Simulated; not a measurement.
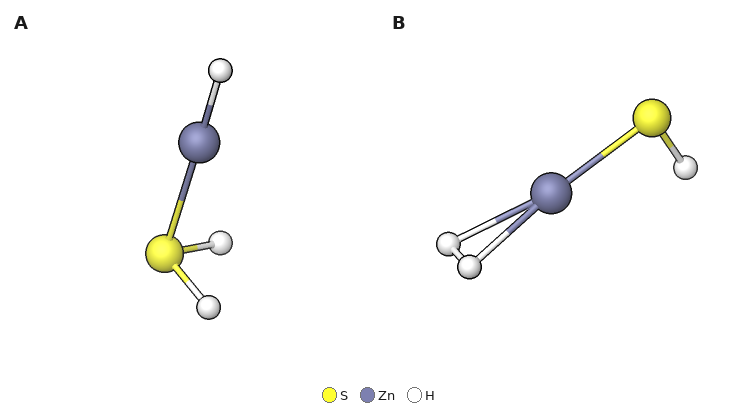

2 stationary structures of one formula. The species has charge +1 and is a spin singlet. Geometries: PBE0-D4/def2-TZVP. Electronic energies: PBE0-D4/def2-TZVP, without zero-point energy. No frequency run is at hand to confirm each as a minimum.

Rank them by energy, lowest first.

A is lowest; B lies 20.9 kcal/mol above it.

Run times: of two timed runs behind this (inputs of 5 atoms), the shorter took 13 s of wall time and the longer 21 s, on 2 threads of Arm Neoverse V1. The hosts were shared, so the times are rough. The program was a development build.
